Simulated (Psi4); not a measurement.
## Single-point calculation, with input and output: CCl2NSi

CCl2NSi, multiplicity 2, computed with wB97X-D/cc-pVDZ, UKS (Psi4 1.11).

The geometry comes from this level: PBE0-D4/def2-TZVP.

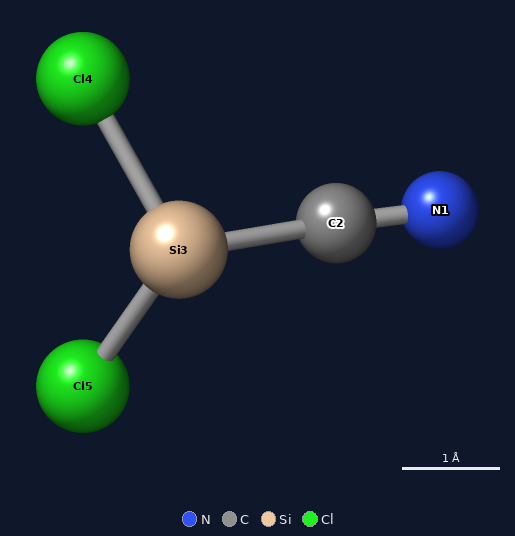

Fig. 1: The structure (ball-and-stick view, seen at a tilt; atoms are numbered from 1 in the order of the input).

Input file (job.inp)
```
memory 1.6 GB

molecule mol {
  0 2
  N      1.201600    -1.321300     1.493500
  C      0.679800    -0.711000     0.665600
  Si    -0.019800     0.182100    -0.779800
  Cl    -1.952900    -0.397300    -0.997900
  Cl     0.141100     2.173800    -0.422800
  units angstrom
  symmetry c1
}

set {
  basis cc-pVDZ
  reference uks
  scf_type df
}

result, w = energy("wb97x-d", return_wfn=True)
```

Machine: 1 thread of Intel Xeon @ 3.00GHz (Skylake/Cascade Lake), 12 GiB of memory available, shared host.

Launch command:
```bash
psi4 -i job.inp -o job.out -n 1
```

Log
```
Psi4 1.11 release

   => Loading Basis Set <=

    Name: CC-PVDZ
    Role: ORBITAL
    Keyword: BASIS

   => WB97X-D: Empirical Dispersion <=

    Chai and Head-Gordon Dispersion Correction

        s6 =       1.000000

         ---------------------------------------------------------
                                   SCF
                              UKS Reference
                        1 Threads,   1525 MiB Core
         ---------------------------------------------------------

  ==> Geometry <==

    Molecular point group: c1
    Full point group: C1

    Geometry (in Angstrom), charge = 0, multiplicity = 2:

       Center              X                  Y                   Z               Mass
    ------------   -----------------  -----------------  -----------------  -----------------
         N            1.515734420317    -1.645567651153     1.837243171978    14.003074004430
         C            0.993934420317    -1.035267651153     1.009343171978    12.000000000000
         SI           0.294334420317    -0.142167651153    -0.436056828022    27.976926534650
         CL          -1.638765579683    -0.721567651153    -0.654156828022    34.968852682000
         CL           0.455234420317     1.849532348847    -0.079056828022    34.968852682000

  Running in c1 symmetry.

  Rotational constants: A =      0.08061  B =      0.07707  C =      0.04155 [cm^-1]
  Rotational constants: A =   2416.69966  B =   2310.36912  C =   1245.73887 [MHz]
  Nuclear repulsion =  295.386725315522369

  Charge       = 0
  Multiplicity = 2
  Electrons    = 61
  Nalpha       = 31
  Nbeta        = 30

  ==> Algorithm <==

  SCF Algorithm Type is DF.
  DIIS enabled.
  MOM disabled.
  Fractional occupation disabled.
  Guess Type is SAD.
  Energy threshold   = 1.00e-06
  Density threshold  = 1.00e-06
  Integral threshold = 1.00e-12

  ==> Primary Basis <==

  Basis Set: CC-PVDZ
    Blend: CC-PVDZ
    Number of shells: 36
    Number of basis functions: 82
    Number of Cartesian functions: 87
    Spherical Harmonics?: true
    Max angular momentum: 2

  ==> DFT Potential <==

   => LibXC <=

    Version 7.1.2

   => Composite Functional: WB97X-D <=

    wB97X-D Hyb-GGA Exchange-Correlation Functional

    Deriv               =              1
    GGA                 =           TRUE
    Meta                =          FALSE

    Exchange Hybrid     =           TRUE
    MP2 Hybrid          =          FALSE

   => Exchange-Correlation Functionals <=

    1.0000   wB97X-D range-separated functional

   => Exact (HF) Exchange <=

    0.7780            HF,LR [omega = 0.2000]
    0.2220               HF

   => LibXC Density Thresholds  <==

    XC_HYB_GGA_XC_WB97X_D:  1.00E-14

   => Molecular Quadrature <=

    Radial Scheme          =       TREUTLER
    Pruning Scheme         =           NONE
    Nuclear Scheme         =       TREUTLER

    Blocking Scheme        =         OCTREE
    BS radius alpha        =              1
    Pruning alpha          =              1
    Radial Points          =             75
    Spherical Points       =            302
    Total Points           =         105920
    Total Blocks           =            872
    Max Points             =            256
    Max Functions          =             82
    Weights Tolerance      =       1.00E-15

   => Loading Basis Set <=

    Name: (CC-PVDZ AUX)
    Role: JKFIT
    Keyword: DF_BASIS_SCF

  ==> Integral Setup <==

  DFHelper Memory: AOs need 0.074 GiB; user supplied 0.910 GiB.
  SCF_SUBTYPE=INCORE selected. In-core MEM_DF algorithm will be used.
  Using in-core AOs.

  ==> MemDFJK: Density-Fitted J/K Matrices <==

    J tasked:                   Yes
    K tasked:                   Yes
    wK tasked:                  Yes
    Omega:                2.000E-01
    Memory [MiB]:               931
    Algorithm:                 Core
    Schwarz Cutoff:           1E-12
    Mask sparsity (%):       0.1190
    Fitting Condition:        1E-10

   => Auxiliary Basis Set <=

  Basis Set: (CC-PVDZ AUX)
    Blend: CC-PVDZ-JKFIT
    Number of shells: 156
    Number of basis functions: 476
    Number of Cartesian functions: 552
    Spherical Harmonics?: true
    Max angular momentum: 3

  Cached 100.0% of DFT collocation blocks in 0.208 [GiB].

  Minimum eigenvalue in the overlap matrix is 6.3442289369E-03.
  Reciprocal condition number of the overlap matrix is 1.7380858875E-03.
    Using symmetric orthogonalization.

  ==> Pre-Iterations <==

  SCF Guess: Superposition of Atomic Densities via on-the-fly atomic UHF (no occupation information).

   -------------------------
    Irrep   Nso     Nmo
   -------------------------
     A         82      82
   -------------------------
    Total      82      82
   -------------------------

  ==> Iterations <==

                           Total Energy        Delta E     RMS |[F,P]|

   @DF-UKS iter SAD: -1302.16203232839166   -1.30216e+03   0.00000e+00
   @DF-UKS iter   1: -1302.60340409406899   -4.41372e-01   5.86732e-03 ADIIS/DIIS
   @DF-UKS iter   2: -1302.54322322198232    6.01809e-02   7.75701e-03 ADIIS/DIIS
   @DF-UKS iter   3: -1302.74181905603837   -1.98596e-01   1.39712e-03 ADIIS/DIIS
   @DF-UKS iter   4: -1302.74893135680691   -7.11230e-03   4.52259e-04 ADIIS/DIIS
   @DF-UKS iter   5: -1302.75021580577368   -1.28445e-03   1.07756e-04 ADIIS/DIIS
   @DF-UKS iter   6: -1302.75040682546364   -1.91020e-04   4.65878e-05 DIIS
   @DF-UKS iter   7: -1302.75044156701142   -3.47415e-05   1.73275e-05 DIIS
   @DF-UKS iter   8: -1302.75044658478009   -5.01777e-06   6.85906e-06 DIIS
   @DF-UKS iter   9: -1302.75044729358797   -7.08808e-07   2.83885e-06 DIIS
   @DF-UKS iter  10: -1302.75044746012441   -1.66536e-07   1.20716e-06 DIIS
   @DF-UKS iter  11: -1302.75044749791209   -3.77877e-08   6.02945e-07 DIIS
  Energy and wave function converged.

  ==> Post-Iterations <==

   Electrons on quadrature grid:
      Nalpha   =   31.0000045089 ; deviation = 4.509e-06
      Nbeta    =   30.0000045566 ; deviation = 4.557e-06
      Ntotal   =   61.0000090655 ; deviation = 9.066e-06

   @Spin Contamination Metric:   2.449086090E-03
   @S^2 Expected:                7.500000000E-01
   @S^2 Observed:                7.524490861E-01
   @S   Expected:                5.000000000E-01
   @S   Observed:                5.000000000E-01

    Orbital Energies [Eh]
    ---------------------

    Alpha Occupied:

       1A   -101.749756     2A   -101.749754     3A    -66.414276
       4A    -14.485994     5A    -10.349034     6A     -9.623937
       7A     -9.623897     8A     -7.369291     9A     -7.369288
      10A     -7.362757    11A     -7.362755    12A     -7.361958
      13A     -7.361956    14A     -5.519673    15A     -3.865182
      16A     -3.864381    17A     -3.862909    18A     -1.035800
      19A     -0.986219    20A     -0.960072    21A     -0.713997
      22A     -0.579556    23A     -0.537615    24A     -0.499566
      25A     -0.483469    26A     -0.466994    27A     -0.464584
      28A     -0.446961    29A     -0.446424    30A     -0.435641
      31A     -0.337245

    Alpha Virtual:

      32A      0.019589    33A      0.021280    34A      0.115833
      35A      0.127028    36A      0.147654    37A      0.213314
      38A      0.288653    39A      0.299045    40A      0.321855
      41A      0.377083    42A      0.400011    43A      0.434170
      44A      0.449914    45A      0.531068    46A      0.558161
      47A      0.565347    48A      0.581792    49A      0.625196
      50A      0.645534    51A      0.648661    52A      0.682382
      53A      0.696150    54A      0.748850    55A      0.753025
      56A      0.776284    57A      0.788460    58A      0.794210
      59A      0.800123    60A      0.819730    61A      0.891209
      62A      0.895923    63A      0.915827    64A      0.924860
      65A      0.933490    66A      0.944280    67A      0.983877
      68A      1.036736    69A      1.183359    70A      1.192401
      71A      1.200688    72A      1.333138    73A      1.366300
      74A      1.467787    75A      1.482459    76A      1.603314
      77A      1.954428    78A      1.955597    79A      2.478305
      80A      2.503167    81A      2.562324    82A      2.908703

    Beta Occupied:

       1A   -101.748939     2A   -101.748937     3A    -66.410883
       4A    -14.484692     5A    -10.348387     6A     -9.623018
       7A     -9.622980     8A     -7.367657     9A     -7.367654
      10A     -7.361417    11A     -7.361415    12A     -7.361002
      13A     -7.361001    14A     -5.515680    15A     -3.861896
      16A     -3.860654    17A     -3.856533    18A     -1.032406
      19A     -0.980227    20A     -0.954695    21A     -0.698659
      22A     -0.569193    23A     -0.529513    24A     -0.483802
      25A     -0.480365    26A     -0.461809    27A     -0.457882
      28A     -0.442360    29A     -0.441312    30A     -0.433978

    Beta Virtual:

      31A     -0.094866    32A      0.028035    33A      0.035505
      34A      0.126218    35A      0.134538    36A      0.164049
      37A      0.213768    38A      0.293237    39A      0.301089
      40A      0.325618    41A      0.401142    42A      0.415635
      43A      0.442412    44A      0.473793    45A      0.540398
      46A      0.564472    47A      0.566332    48A      0.583346
      49A      0.627230    50A      0.649388    51A      0.654825
      52A      0.683901    53A      0.697683    54A      0.752251
      55A      0.756502    56A      0.779696    57A      0.793241
      58A      0.797734    59A      0.805513    60A      0.822910
      61A      0.895406    62A      0.901135    63A      0.920174
      64A      0.929163    65A      0.936925    66A      0.950719
      67A      0.991320    68A      1.042336    69A      1.184402
      70A      1.193770    71A      1.203321    72A      1.337451
      73A      1.370017    74A      1.474126    75A      1.486271
      76A      1.605531    77A      1.958601    78A      1.959777
      79A      2.481872    80A      2.504931    81A      2.566245
      82A      2.910932

    Final Occupation by Irrep:
              A
    DOCC [    30 ]
    SOCC [     1 ]
    NA   [    31 ]
    NB   [    30 ]

  @DF-UKS Final Energy: -1302.75044749791209

   => Energetics <=

    Nuclear Repulsion Energy =            295.3867253155223693
    One-Electron Energy =               -2384.5687275931932163
    Two-Electron Energy =                 851.5736989773722598
    DFT Exchange-Correlation Energy =     -65.1409632191783032
    Empirical Dispersion Energy =          -0.0011809784350003
    VV10 Nonlocal Energy =                  0.0000000000000000
    Total Energy =                      -1302.7504474979120914

  UHF NO Occupations:
  HONO-2 :   29  A 1.9997572
  HONO-1 :   30  A 1.9992362
  HONO-0 :   31  A 1.0000000
  LUNO+0 :   32  A 0.0007638
  LUNO+1 :   33  A 0.0002428
  LUNO+2 :   34  A 0.0001037
  LUNO+3 :   35  A 0.0000413

Computation Completed

Properties will be evaluated at   0.000000,   0.000000,   0.000000 [a0]

Properties computed using the SCF density matrix

 Multipole Moments:

 ------------------------------------------------------------------------------------
     Multipole            Electronic (a.u.)      Nuclear  (a.u.)        Total (a.u.)
 ------------------------------------------------------------------------------------

 L = 1.  Multiply by 2.5417464519 to convert [e a0] to [Debye]
 Dipole X            :         -1.3296402            1.0854580           -0.2441822
 Dipole Y            :          1.4094423           -1.0308961            0.3785462
 Dipole Z            :         -1.4594966            0.6563652           -0.8031314
 Magnitude           :                                                    0.9208378

 ------------------------------------------------------------------------------------

	total time  =          9 seconds =       0.15 minutes

    Psi4 run time: 0:00:08.85
```

Results in brief

```json
{"quantity": "outcome", "value": "converged"}
{"quantity": "total energy", "value": "−1302.750447 hartree"}
{"quantity": "dispersion energy", "value": "−0.001181 hartree"}
{"quantity": "basis functions", "value": "82"}
{"quantity": "⟨S²⟩", "value": "0.752"}
{"quantity": "dipole moment", "value": "2.34 D"}
{"quantity": "wall time", "value": "11 s"}
{"quantity": "peak memory", "value": "0.52 GiB"}
```
